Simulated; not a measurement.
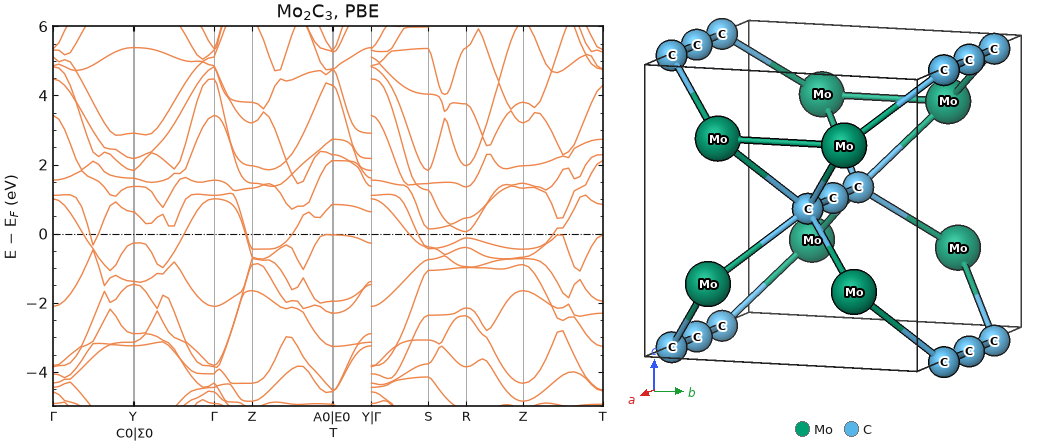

Band structure, beside the structure. Energies are counted from the Fermi level.

This input was run:

```
crystal:
  lattice:
    - [5.4210901563, 0.0, 0.0]
    - [0.0, 2.5394008756, 2.59290048]
    - [0.0, -2.5394008756, 2.59290048]
  atoms:
    - { symbol: Mo, position: [0.0, 0.0287057834, 0.4924773277] }
    - { symbol: Mo, position: [0.0, 0.4924773277, 0.0287057834] }
    - { symbol: C, position: [0.2574963974, 0.9930444638, 0.9930444638] }
    - { symbol: C, position: [0.7425036026, 0.9930444638, 0.9930444638] }
    - { symbol: C, position: [0.5, 0.99286214, 0.99286214] }
basis:
  ecutwfc: 420
kpoints:
  mp_grid: { grid: [8, 10, 10] }
  band_path:
    path:
      - [[0.0, 0.0, 0.0], [0.0, 0.5, 0.5], [0.0, 0.51021012, 0.48978988]]
      - [[0.0, 0.48978988, -0.48978988], [0.0, 0.0, 0.0], [0.5, 0.0, 0.0], [0.5, 0.48978988, -0.48978988]]
      - [[0.5, 0.51021012, 0.48978988], [0.5, 0.5, 0.5], [0.0, 0.5, 0.5]]
      - [[0.0, 0.0, 0.0], [0.0, 0.5, 0.0], [0.5, 0.5, 0.0], [0.5, 0.0, 0.0], [0.5, 0.5, 0.5]]
    npoints: 14
hamiltonian:
  xc: pbe
scf:
  occupations: { method: gaussian, width: 0.1 }
  n_extra_bands: 12
output:
  forces: true
  stress: true
  eigenvalues: true
  populations: true
  dos: { projected: true, de: 0.02, nscf_kmesh: { grid: [10, 12, 12] } }
  bader: true
  write_density: true
  write_potential: true
  elf: true
  volumetric_format: npy
```

Launched with:
```bash
dft run input.yaml --threads 1 --pin off --max-ram 2560MiB --backend cpu --events-out ev --progress --plain --runs-dir out
```

Does this material conduct, going by its bands?

A metal: 2 bands cross the Fermi level along this path.

Which levels at Z lie nearest to the Fermi level?

At Z the nearest levels lie 0.45 eV below and 1.31 eV above the Fermi level.

The structure is an invented one, so it need not be a known or stable phase.

Run time: the PBE single point behind this (5 atoms in its input) needed 3.4 min of wall time on one thread of Arm Neoverse V1, with a peak memory of 0.61 GiB. The host was shared, so the time is rough. The program was a development build.
